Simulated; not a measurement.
PtSe$_{2}$ (slab)

Input file:

```
crystal:
  lattice:
    - [3.583, 0.0, 0.0]
    - [-1.7915, 3.1029690218, 0.0]
    - [0.0, 0.0, 32.0]
  atoms:
    - { symbol: Pt, position: [0.0, 0.0, 0.5] }
    - { symbol: Se, position: [0.3333333333, 0.6666666667, 0.539609375] }
    - { symbol: Se, position: [0.6666666667, 0.3333333333, 0.460390625] }
  periodic: [true, true, false]
basis:
  ecutwfc: 420
kpoints:
  mp_grid: { grid: [9, 9, 1] }
hamiltonian:
  xc: pbe
  dispersion: d3bj
scf:
  occupations: { method: gaussian, width: 0.02 }
output:
  forces: true
  stress: true
  eigenvalues: true
  write_density: true
  write_potential: true
  elf: true
  volumetric_format: npy
```

Launched as:

```sh
dft run input.yaml --threads 1 --pin off --max-ram 3072MiB --backend cpu --events-out ev --progress --plain --runs-dir out
```

Not relaxed (largest force 1.8 eV/Å).

All numbers below come from DFT PBE+D3(BJ), scalar-relativistic, plane waves, PAW.

The density is the valence pseudo-density of a PAW calculation; it isn't the true density close to the nuclei.

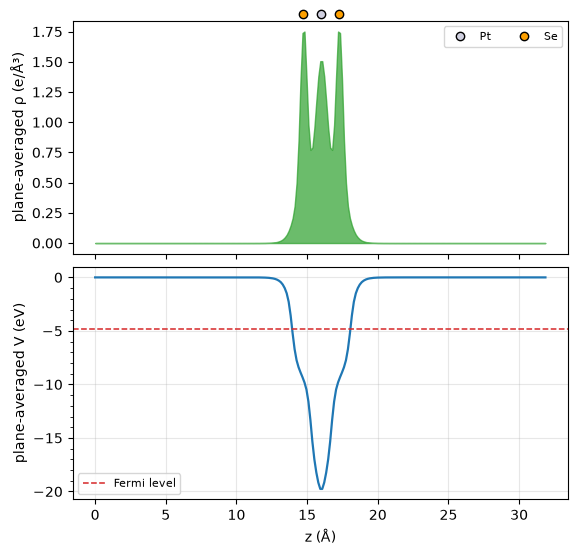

Figure 1. Plane average of the electrostatic potential (local pseudopotential plus Hartree) felt by an electron and of the valence electron density across the slab. Circles mark the heights of the atoms.

Q: How far above the Fermi level of the calculation is the vacuum level?

A: 4.8 eV. The slab has a gap, so the Fermi level lies inside it and this isn't a work function in the metallic sense.

Q: What are the slab's thickness and the vacuum gap?

A: The outermost nuclei are 2.5 Å apart, in 3 atomic planes; the vacuum between periodic images is 29.5 Å wide.

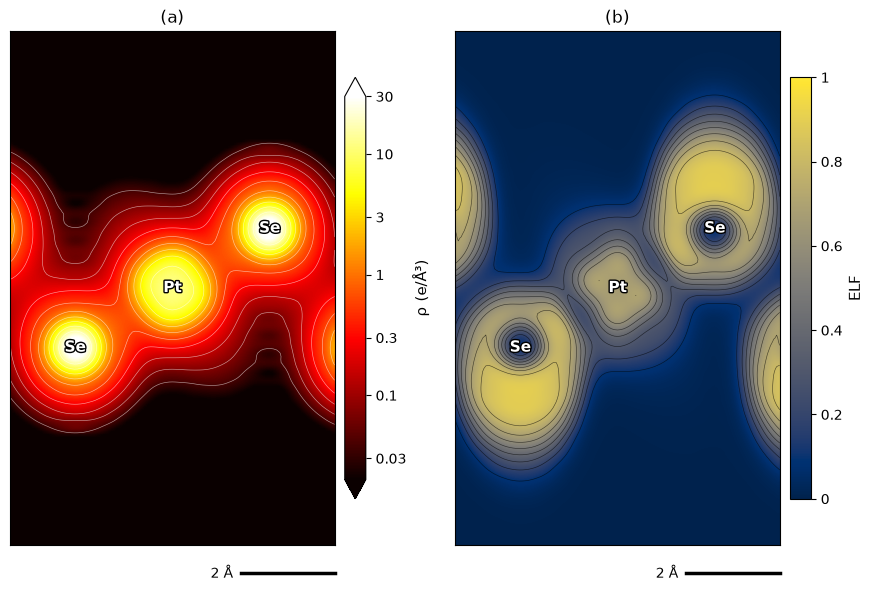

Figure 2. (a) valence charge density (pseudo); (b) electron localisation function on the (110) plane of the calculation cell, a cut from vacuum to vacuum.

Q: What do the fields say about this system?

A: Atoms in the plane: Pt and Se. Pt–Se (2.43 Å): ρ is about 0.68 e/Å³ halfway; the ELF is about 0.50 at the midpoint. The density dies away to nearly zero in the vacuum. The features right at Pt lie inside the PAW spheres, where the map follows smoothed inner orbitals and isn't to be read closely.

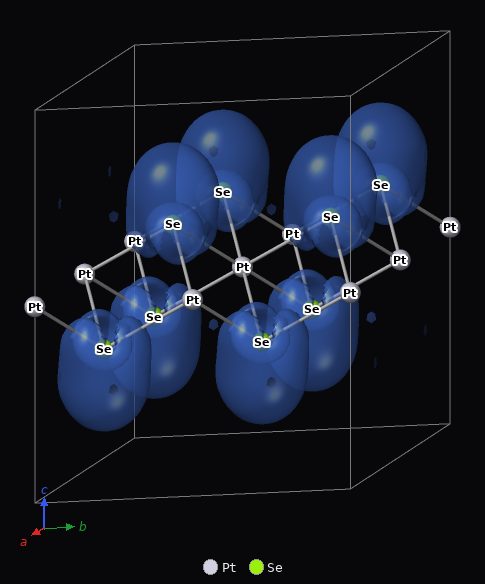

Figure 3. Isosurface of the ELF at 0.7 (blue), seen slightly off an axis. Only the valence region is drawn (cores and ρ < 0.01 e/Å³ removed). Sticks mark near contacts.

Q: Describe the localisation domains.

A: At this value the surface marks out two regions wrapped around Se (the valence shell of each), counted in one cell of 3 atoms. Counts are for one cell; the picture repeats the cell along the surface.

The PBE+D3(BJ) single point behind this (3 atoms in its input) needed 12 s on one thread of Arm Neoverse V1, with a peak memory of 0.51 GiB. The host was shared with other jobs. The program was a development build.
